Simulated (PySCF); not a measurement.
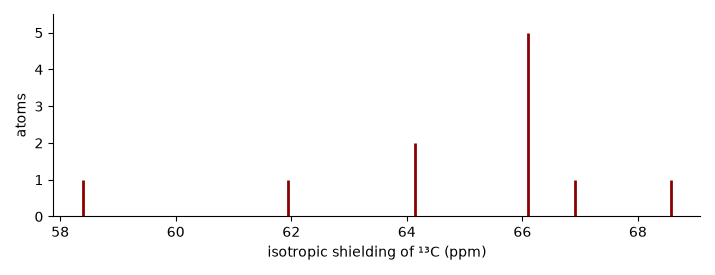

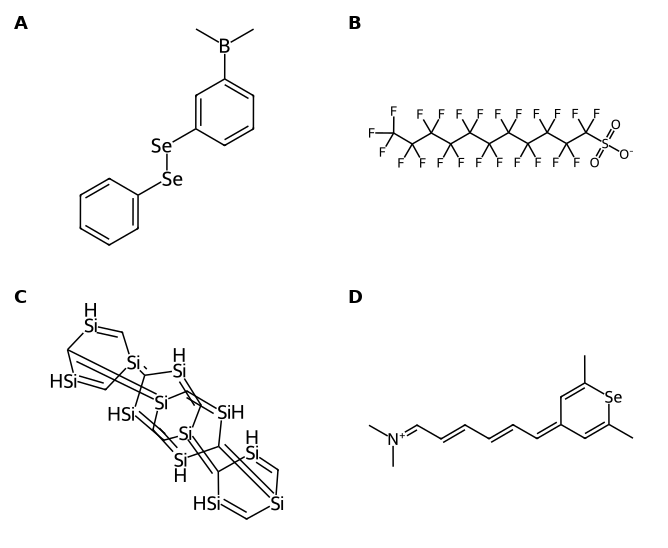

The sticks are computed shieldings of one of the molecules, for one fixed geometry (GFN2-xTB) with near-equal lines merged to their mean. Low shielding means a high chemical shift. Method: GIAO KT2/pcSseg-1 NMR shielding, non-relativistic, gas phase (PySCF 2.14.0).

Match the spectrum to a structure.

Answer. B, `O=S(=O)([O-])C(F)(F)C(F)(F)C(F)(F)C(F)(F)C(F)(F)C(F)(F)C(F)(F)C(F)(F)C(F)(F)C(F)(F)C(F)(F)F`. Its 11 C atoms give lines at 58.4, 61.9, 64.1 (2 atoms), 66.1 (5 atoms), 66.9, 68.6 ppm.

The geometry is semi-empirical. Around B, Se, Si such bond lengths and angles can be off by a tenth of an ångström or more and by several degrees, and values that hang on the shape move with them.

Time and hardware: 4 timed runs behind this (KT2/pcSseg-1 NMR shielding; inputs of 32 to 40 atoms) needed 44 to 96 s of wall time each, on 1 to 2 threads of various AMD EPYC and Arm Neoverse processors. The hosts were shared with other jobs.
